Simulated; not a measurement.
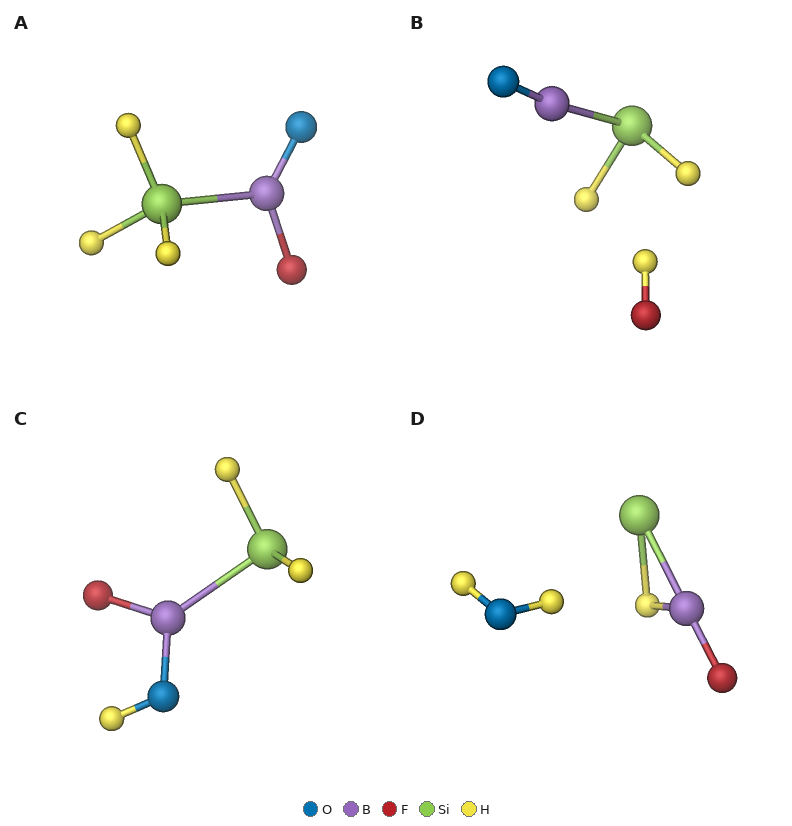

4 stationary structures of one formula. State: charge −1, singlet. Geometries: PBE0-D4/def2-TZVPD. Electronic energies: PBE0-D4/def2-TZVPD, without zero-point energy. No frequency run is at hand to confirm each as a minimum. Each is one conformer, not always the lowest.

Rank them by energy, lowest first.

Answer. A is lowest; C lies 0.863 eV above it (C1), B lies 1.441 eV above it (C1), D lies 3.222 eV above it (C1).

Time and hardware: 4 timed runs behind this (inputs of 7 atoms) took 37 to 89 s of wall time each, on 2 threads of Arm Neoverse V2. The hosts were shared, and the program was a development build.
